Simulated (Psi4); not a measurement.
Run report: AlBH₂OF₂, single-point calculation

- system: AlBH₂OF₂
- method: r2SCAN/def2-TZVP, RKS (Psi4 1.11)

The geometry comes from this level: PBE0-D4/def2-TZVP.

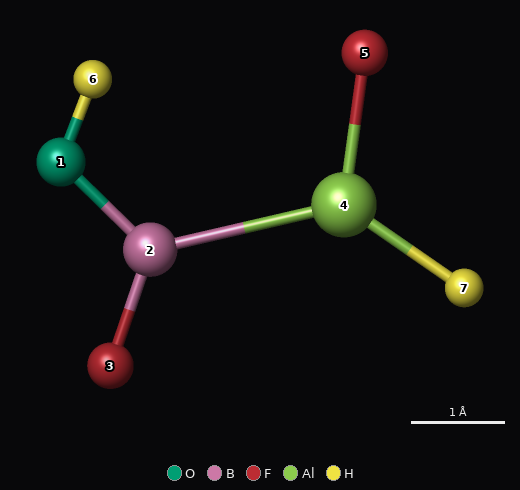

**Figure 1.** The structure (ball-and-stick view, seen on its broad side; atoms are numbered from 1 in the order of the input). Sticks mark near contacts. Bond lengths as drawn: Al–B 2.15 Å, Al–F 1.66 Å, Al–H 1.58 Å, B–F 1.33 Å, B–O 1.35 Å and H–O 0.96 Å.

Input (calc.py):
```python
import psi4

psi4.set_memory(1600000000)
psi4.set_num_threads(1)
psi4.set_output_file('psi4.out', False)

molecule = psi4.geometry("""
0 1
O      0.462300    -0.166500     1.769000
B      0.511800    -0.675600     0.519100
F      1.170800    -1.824800     0.394500
Al    -0.411500     0.301600    -1.162100
F     -1.152700     1.713100    -0.697800
H     -0.019900     0.662300     1.825000
H     -0.499600    -0.078200    -2.693300
units angstrom
symmetry c1
""")

options = {'basis': 'def2-TZVP', 'puream': True, 'scf_type': 'df', 'dft_radial_points': 99, 'dft_spherical_points': 590, 'df_basis_scf': 'def2-universal-jfit'}
psi4.set_options(options)

e = psi4.energy("R2SCAN")
print(f'R2SCAN energy: {e:.10f} Eh')
for k, v in sorted(psi4.core.scalar_variables().items()):
    print(f'{k:45s} {v:18.10f}')
```

Hardware: 1 thread of Intel Xeon @ 2.50GHz (Skylake/Cascade Lake), 16 GiB of memory available, shared host.

Run as:
```bash
python calc.py
```

What the program printed:
```
Psi4 1.11 release

   => Loading Basis Set <=

    Name: DEF2-TZVP
    Role: ORBITAL
    Keyword: BASIS

         ---------------------------------------------------------
                                   SCF
                              RKS Reference
                        1 Threads,   1525 MiB Core
         ---------------------------------------------------------

  ==> Geometry <==

    Molecular point group: c1
    Full point group: C1

    Geometry (in Angstrom), charge = 0, multiplicity = 1:

       Center              X                  Y                   Z               Mass
    ------------   -----------------  -----------------  -----------------  -----------------
         O            0.443720770579    -0.129298665906     1.811369120630    15.994914619570
         B            0.493220770579    -0.638398665906     0.561469120630    11.009305360000
         F            1.152220770579    -1.787598665906     0.436869120630    18.998403162730
         AL          -0.430079229421     0.338801334094    -1.119730879370    26.981538530000
         F           -1.171279229421     1.750301334094    -0.655430879370    18.998403162730
         H           -0.038479229421     0.699501334094     1.867369120630     1.007825032230
         H           -0.518179229421    -0.040998665906    -2.650930879370     1.007825032230

  Running in c1 symmetry.

  Rotational constants: A =      0.24644  B =      0.07223  C =      0.05586 [cm^-1]
  Rotational constants: A =   7388.22733  B =   2165.32515  C =   1674.55284 [MHz]
  Nuclear repulsion =  190.104529715395870

  Charge       = 0
  Multiplicity = 1
  Electrons    = 46
  Nalpha       = 23
  Nbeta        = 23

  ==> Algorithm <==

  SCF Algorithm Type is DF.
  DIIS enabled.
  MOM disabled.
  Fractional occupation disabled.
  Guess Type is SAD.
  Energy threshold   = 1.00e-06
  Density threshold  = 1.00e-06
  Integral threshold = 1.00e-12

  ==> Primary Basis <==

  Basis Set: DEF2-TZVP
    Blend: DEF2-TZVP
    Number of shells: 65
    Number of basis functions: 173
    Number of Cartesian functions: 198
    Spherical Harmonics?: true
    Max angular momentum: 3

  ==> DFT Potential <==

   => LibXC <=

    Version 7.1.2

   => Composite Functional: R2SCAN <=

    r2SCAN Meta-GGA XC Functional  (0.1021/acs.jpclett.0c02405)

    Deriv               =              1
    GGA                 =           TRUE
    Meta                =           TRUE

    Exchange Hybrid     =          FALSE
    MP2 Hybrid          =          FALSE

   => Exchange Functionals <=

    1.0000   XC_MGGA_X_R2SCAN

   => Correlation Functionals <=

    1.0000   XC_MGGA_C_R2SCAN

   => LibXC Density Thresholds  <==

    XC_MGGA_C_R2SCAN:  1.00E-15
    XC_MGGA_X_R2SCAN:  1.00E-11

   => Molecular Quadrature <=

    Radial Scheme          =       TREUTLER
    Pruning Scheme         =           NONE
    Nuclear Scheme         =       TREUTLER

    Blocking Scheme        =         OCTREE
    BS radius alpha        =              1
    Pruning alpha          =              1
    Radial Points          =             99
    Spherical Points       =            590
    Total Points           =         391313
    Total Blocks           =           2883
    Max Points             =            256
    Max Functions          =            157
    Weights Tolerance      =       1.00E-15

   => Loading Basis Set <=

    Name: DEF2-UNIVERSAL-JFIT
    Role: JKFIT
    Keyword: DF_BASIS_SCF

  ==> Integral Setup <==

  DFHelper Memory: AOs need 0.061 GiB; user supplied 0.061 GiB.
  SCF_SUBTYPE=INCORE selected. In-core MEM_DF algorithm will be used.
  Using in-core AOs.

  ==> MemDFJK: Density-Fitted J/K Matrices <==

    J tasked:                   Yes
    K tasked:                    No
    wK tasked:                   No
    Memory [MiB]:                62
    Algorithm:                 Core
    Schwarz Cutoff:           1E-12
    Mask sparsity (%):       9.2552
    Fitting Condition:        1E-10

   => Auxiliary Basis Set <=

  Basis Set: DEF2-UNIVERSAL-JFIT
    Blend: DEF2-UNIVERSAL-JFIT
    Number of shells: 87
    Number of basis functions: 269
    Number of Cartesian functions: 331
    Spherical Harmonics?: true
    Max angular momentum: 4

  Cached 25.0% of DFT collocation blocks in 0.789 [GiB].

  Minimum eigenvalue in the overlap matrix is 5.8666149731E-04.
  Reciprocal condition number of the overlap matrix is 9.1359807447E-05.
    Using symmetric orthogonalization.

  ==> Pre-Iterations <==

  SCF Guess: Superposition of Atomic Densities via on-the-fly atomic UHF (no occupation information).

   -------------------------
    Irrep   Nso     Nmo
   -------------------------
     A        173     173
   -------------------------
    Total     173     173
   -------------------------

  ==> Iterations <==

                           Total Energy        Delta E     RMS |[F,P]|

   @DF-RKS iter SAD:  -542.67804233087202   -5.42678e+02   0.00000e+00
   @DF-RKS iter   1:  -543.24971258816868   -5.71670e-01   5.39986e-03 DIIS/ADIIS
   @DF-RKS iter   2:  -542.37014627477652    8.79566e-01   1.01254e-02 DIIS/ADIIS
   @DF-RKS iter   3:  -543.51159019669262   -1.14144e+00   1.52413e-03 DIIS/ADIIS
   @DF-RKS iter   4:  -543.53719744317368   -2.56072e-02   6.95456e-04 DIIS/ADIIS
   @DF-RKS iter   5:  -543.54114130036567   -3.94386e-03   2.64067e-04 DIIS/ADIIS
   @DF-RKS iter   6:  -543.54175167392327   -6.10374e-04   6.01364e-05 DIIS
   @DF-RKS iter   7:  -543.54180385440384   -5.21805e-05   1.89472e-05 DIIS
   @DF-RKS iter   8:  -543.54180611760899   -2.26321e-06   9.88977e-06 DIIS
   @DF-RKS iter   9:  -543.54180709957564   -9.81967e-07   1.15287e-06 DIIS
   @DF-RKS iter  10:  -543.54180711524168   -1.56660e-08   1.46567e-07 DIIS
  Energy and wave function converged.

  ==> Post-Iterations <==

   Electrons on quadrature grid:
      Ntotal   =   45.9999996428 ; deviation = -3.572e-07

    Orbital Energies [Eh]
    ---------------------

    Doubly Occupied:

       1A    -55.768204     2A    -24.491667     3A    -24.453748
       4A    -18.993022     5A     -6.699510     6A     -4.080383
       7A     -2.624220     8A     -2.616440     9A     -2.612162
      10A     -1.172153    11A     -1.107261    12A     -1.016318
      13A     -0.559904    14A     -0.486716    15A     -0.440686
      16A     -0.425014    17A     -0.411878    18A     -0.386887
      19A     -0.373641    20A     -0.369259    21A     -0.342478
      22A     -0.333577    23A     -0.253987

    Virtual:

      24A     -0.098781    25A     -0.009830    26A      0.014863
      27A      0.015480    28A      0.039920    29A      0.084847
      30A      0.127485    31A      0.140193    32A      0.145763
      33A      0.173656    34A      0.184345    35A      0.198722
      36A      0.207537    37A      0.208331    38A      0.246509
      39A      0.258700    40A      0.268915    41A      0.314117
      42A      0.349765    43A      0.359780    44A      0.442021
      45A      0.463636    46A      0.477556    47A      0.491702
      48A      0.534412    49A      0.538589    50A      0.560138
      51A      0.583318    52A      0.602077    53A      0.645199
      54A      0.653773    55A      0.671808    56A      0.683733
      57A      0.707929    58A      0.732854    59A      0.733929
      60A      0.747445    61A      0.755413    62A      0.777967
      63A      0.793828    64A      0.804727    65A      0.816111
      66A      0.841643    67A      0.874950    68A      0.887543
      69A      0.899158    70A      0.913317    71A      0.958857
      72A      0.979418    73A      1.006046    74A      1.020961
      75A      1.065420    76A      1.124393    77A      1.237161
      78A      1.307404    79A      1.311995    80A      1.404861
      81A      1.575191    82A      1.635411    83A      1.681026
      84A      1.734463    85A      1.776115    86A      1.777867
      87A      1.839491    88A      1.885471    89A      1.892427
      90A      1.929273    91A      1.934394    92A      1.976678
      93A      2.020636    94A      2.057239    95A      2.059177
      96A      2.072014    97A      2.132955    98A      2.163135
      99A      2.176119   100A      2.259078   101A      2.276215
     102A      2.306999   103A      2.347233   104A      2.357610
     105A      2.390119   106A      2.426402   107A      2.483585
     108A      2.503074   109A      2.572607   110A      2.610429
     111A      2.668298   112A      2.683073   113A      2.803793
     114A      2.809015   115A      2.915445   116A      2.931343
     117A      2.966699   118A      2.992717   119A      3.298039
     120A      3.302858   121A      3.420090   122A      3.501331
     123A      3.567190   124A      3.663031   125A      3.699625
     126A      3.990677   127A      4.009211   128A      4.110149
     129A      4.355428   130A      5.287744   131A      5.376486
     132A      5.525097   133A      5.605409   134A      5.694040
     135A      5.878123   136A      6.359532   137A      6.460817
     138A      6.714280   139A      6.735691   140A      6.920031
     141A      6.965823   142A      6.972435   143A      6.975555
     144A      6.978750   145A      6.986189   146A      6.987301
     147A      6.987672   148A      6.988638   149A      6.995612
     150A      7.089076   151A      7.101962   152A      7.181337
     153A      7.207274   154A      7.335707   155A      7.452869
     156A      7.750544   157A      8.398556   158A      8.436180
     159A      8.446712   160A      8.500514   161A      8.595787
     162A      8.661210   163A      8.756808   164A      8.848879
     165A      8.972371   166A      9.008343   167A      9.198169
     168A      9.508343   169A      9.727005   170A     15.028046
     171A     43.523594   172A     56.884486   173A     57.218426

    Final Occupation by Irrep:
              A
    DOCC [    23 ]
    NA   [    23 ]
    NB   [    23 ]

  @DF-RKS Final Energy:  -543.54180711524168

   => Energetics <=

    Nuclear Repulsion Energy =            190.1045297153958700
    One-Electron Energy =               -1133.1485669465982937
    Two-Electron Energy =                 452.4863568389315560
    DFT Exchange-Correlation Energy =     -52.9841267229707853
    Empirical Dispersion Energy =           0.0000000000000000
    VV10 Nonlocal Energy =                  0.0000000000000000
    Total Energy =                       -543.5418071152416815

Computation Completed

Properties will be evaluated at   0.000000,   0.000000,   0.000000 [a0]

Properties computed using the SCF density matrix

 Multipole Moments:

 ------------------------------------------------------------------------------------
     Multipole            Electronic (a.u.)      Nuclear  (a.u.)        Total (a.u.)
 ------------------------------------------------------------------------------------

 L = 1.  Multiply by 2.5417464519 to convert [e a0] to [Debye]
 Dipole X            :          0.4208400           -0.5732381           -0.1523981
 Dipole Y            :         -0.7126705            0.9464908            0.2338203
 Dipole Z            :         -0.0386414           -0.0166682           -0.0553097
 Magnitude           :                                                    0.2845282

 ------------------------------------------------------------------------------------

	total time  =         87 seconds =       1.45 minutes
```

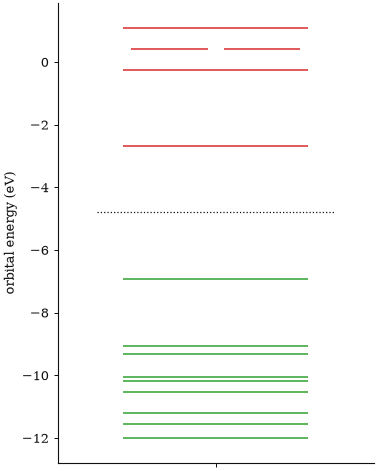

**Figure 2.** Orbital energies near the frontier; the dotted line parts filled from empty levels, and levels within 0.02 eV of each other stand side by side. Highest filled −6.91 eV, lowest empty −2.69 eV, 4.22 eV apart.

Key numbers:

- outcome: converged
- total energy: −543.541807 hartree
- basis functions: 173
- HOMO: −6.91 eV
- LUMO: −2.69 eV
- dipole moment: 0.72 D
- wall time: 88 s
- peak memory: 1.1 GiB
